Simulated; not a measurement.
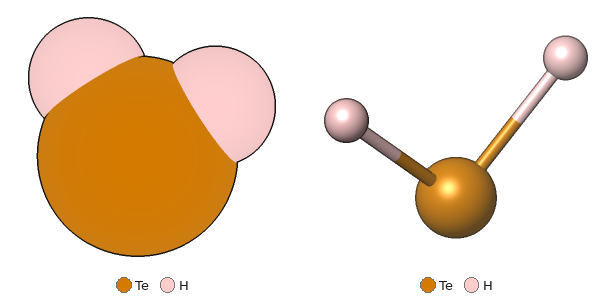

Figure made from data computed with an electronic-structure code.

Both panels show the same species.

Question: Which formula does it have?

Answer: H₂Te, 3 atoms: 2 hydrogen and 1 tellurium.

Question: How many bonds of each kind are drawn?

Answer: 2 Te–H. Sticks follow a distance rule.

Question: Which point group does it belong to?

Answer: C2v.

Run time: the PBE0-D4/def2-TZVP relaxation behind this (3 atoms in its input) took 2.7 s of wall time on 2 threads of Arm Neoverse V1. The host was shared with other jobs. The program was a development build.
